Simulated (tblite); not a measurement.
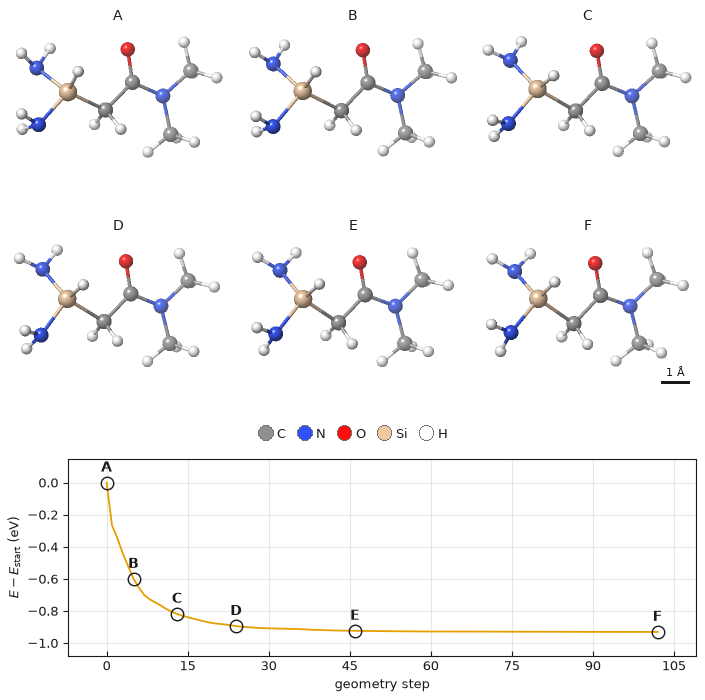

Frames of a relaxation of C$_{4}$H$_{13}$N$_{3}$OSi, marked on the history of the run. A ball-and-stick model, seen at a tilt.

The calculation used GFN2-xTB geometry optimisation, gas phase (tblite 0.8.0). 

Q: What happens along the run?

A: The largest move after the best rigid fit is that of an H atom, 0.66 Å. Largest moves by element: H 0.66 Å, N 0.46 Å, O 0.24 Å, C 0.18 Å, Si 0.12 Å. Near-neighbour distances that change, for instance: C–Si 1.832 → 1.903 Å, N–Si 1.680 → 1.730 Å, C–N 1.388 → 1.354 Å, C–N 1.465 → 1.440 Å. Among the angles between lasting bonds that change: N–Si–N 94.6° → 112.1°, Si–N–H 105.6° → 118.1°, C–C–Si 116.7° → 106.4°. After 102 geometry steps the energy has fallen by 0.931 eV. From step 0 to 5: an H atom moves most (0.18 Å), energy −0.600 eV. From step 5 to 13: an H atom moves most (0.23 Å), energy −0.217 eV. From step 13 to 24: an H atom moves most (0.23 Å), energy −0.077 eV. From step 24 to 46: an H atom moves most (0.18 Å), energy −0.029 eV. From step 46 to 102: an H atom moves most (0.17 Å), energy −0.007 eV.

```tsv
step	E − E(0), eV
0	0.0000
1	-0.2660
2	-0.3466
3	-0.4424
4	-0.5219
5	-0.6003
6	-0.6561
7	-0.7012
8	-0.7279
9	-0.7464
10	-0.7652
15	-0.8388
20	-0.8772
25	-0.8978
29	-0.9071
34	-0.9114
39	-0.9182
44	-0.9226
49	-0.9247
54	-0.9265
58	-0.9275
63	-0.9280
68	-0.9284
73	-0.9288
78	-0.9292
83	-0.9295
87	-0.9298
92	-0.9302
97	-0.9305
102	-0.9306
```

Cost: the GFN2-xTB geometry optimisation behind this (22 atoms in its input) took 1.6 s of wall time on one thread of Arm Neoverse N1, with a peak memory of 0.18 GiB. The host was shared with other jobs.
